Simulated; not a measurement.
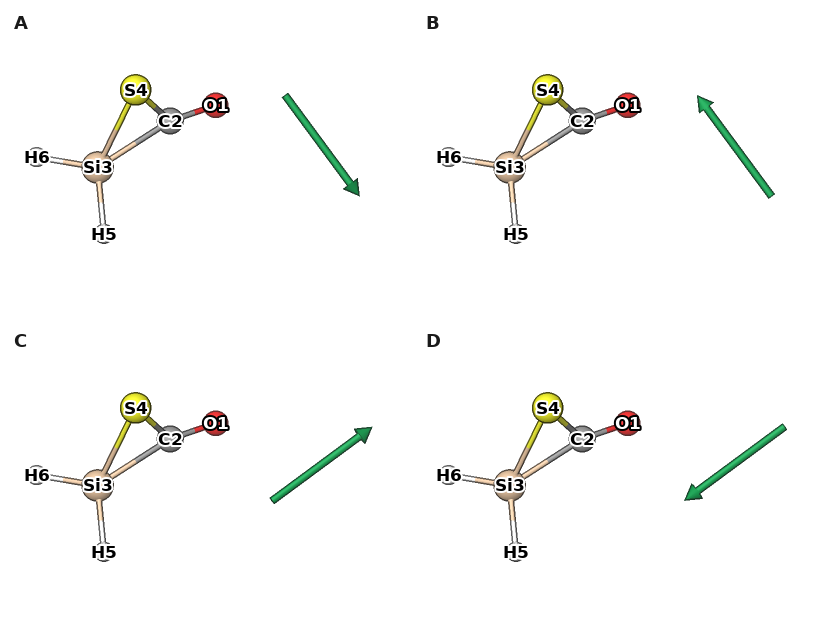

The same molecule four times, each with an arrow. The computed structure is the end point of a PBE0-D4/def2-TZVP optimisation. No frequency run is at hand to confirm it as a minimum. Method: RKS PBE0-D4/def2-TZVP.

**Which arrow points along the dipole moment, from the negative to the positive end?**

D. The dipole moment is 3.01 D; it points from the side of O1 to the side of H5, H6 (the outermost atoms at the two ends).

Cost: the PBE0-D4/def2-TZVP run behind this (6 atoms in its input) took 21 s (wall time) on 2 threads of AMD EPYC 7R43. The host was shared, and the program was a development build.
